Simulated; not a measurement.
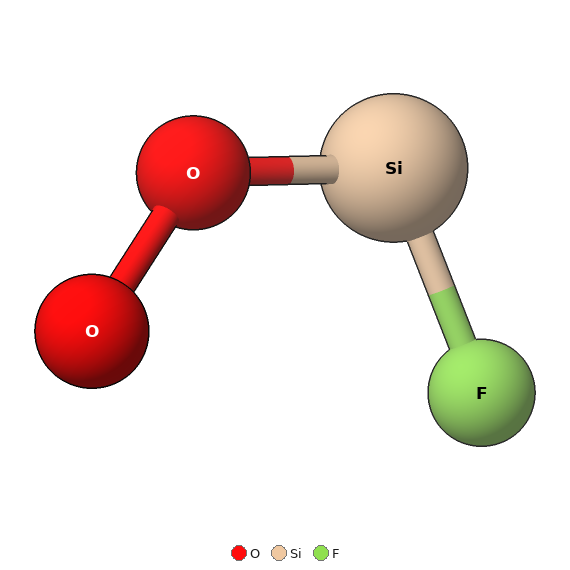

The species has charge −1 and is a spin singlet. Computed geometry: PBE0-D4/def2-TZVPD optimisation. No frequency run is at hand to confirm it as a minimum. Level of theory: RHF-CCSD(T), frozen core/def2-TZVPPD.

Computed properties:

The species is SiO2F(-).
- T1 diagnostic: 0.028

A run of the CCSD(T)/def2-TZVPPD calculation behind this (4 atoms in its input) took 39 s on 2 threads of Arm Neoverse V1. The host was shared, and the program was a development build.
